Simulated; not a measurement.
# Yb: the cost of one run

Computed with an electronic-structure code (DFT PBE, scalar-relativistic, plane waves, PAW, unless a step's input says otherwise).

5 further runs of the same task are left out: 2 that didn't finish, 3 set aside as unsound or not needed.

### Step 1. Starting point

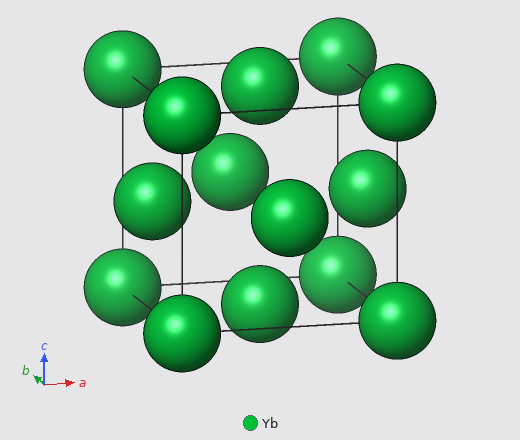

Start, viewed slightly off an axis; ytterbium green. Atoms on the faces are drawn again on the opposite ones. The cell drawn here is the conventional one.

Coordinates:

```
Yb
1.0
     0.00000    2.61179    2.61179
     2.61179    0.00000    2.61179
     2.61179    2.61179    0.00000
Yb
1
Direct
  0.00000 0.00000 0.00000
```

It is the result of an earlier relaxation at this level (volume 35.63 Å³/atom; gap on the mesh: 0.02 eV).

### Step 2. The slab

Planes are indexed in the bulk's conventional cell (Fm-3m (No. 225)), a = 5.224 Å, b = 5.224 Å, c = 5.224 Å, α = 90.00°, β = 90.00°, γ = 90.00°.

A (111) slab, 6.0 Å thick as cut, with 17 Å of vacuum; its outer planes are Yb (top) and Yb (bottom).

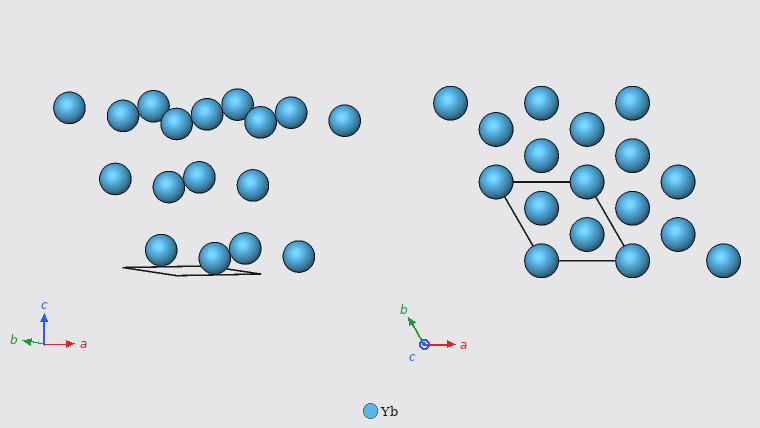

The slab as cut, seen from the side (left, normal up) and from above (right); ytterbium blue. 2×2 surface cells are drawn, with atoms on the cell's edges repeated; the outline under the slab is one cell, and the vacuum is left out.

### Step 3. The clean surface, relaxed

input.yaml reads:

```yaml
crystal:
  lattice:
    - [3.6936281917, 0.0, 0.0]
    - [-1.8468140958, 3.1987758461, 0.0]
    - [0.0, 0.0, 23.0316695794]
  atoms:
    - { symbol: Yb, position: [0.6666666667, 0.3333333333, 0.3690570486] }
    - { symbol: Yb, position: [0.3333333333, 0.6666666667, 0.5] }
    - { symbol: Yb, position: [0.0, 0.0, 0.6309429514] }
basis:
  ecutwfc: 420
kpoints:
  mp_grid: { grid: [9, 9, 1] }
hamiltonian:
  xc: pbe
scf:
  occupations: { method: gaussian, width: 0.1 }
output:
  forces: true
  eigenvalues: true
  write_density: true
  write_potential: true
  elf: true
  volumetric_format: npy
relax:
  adjacent_minimum: "off"
  f_tol: 0.03
  max_steps: 70
  constraints: [{ sites: [0] }]
efield:
  axis: 3
  dipole_correction: true
  ramp_width: 0.04
```

On the command line:

```
dft run input.yaml --threads 2 --pin off --max-ram 5632MiB --backend cpu --events-out ev --progress --plain --runs-dir out
```

What time and memory should one allow on 2 threads of Arm Neoverse V1, shared host?

About 32 s, with a peak of 0.52 GiB.
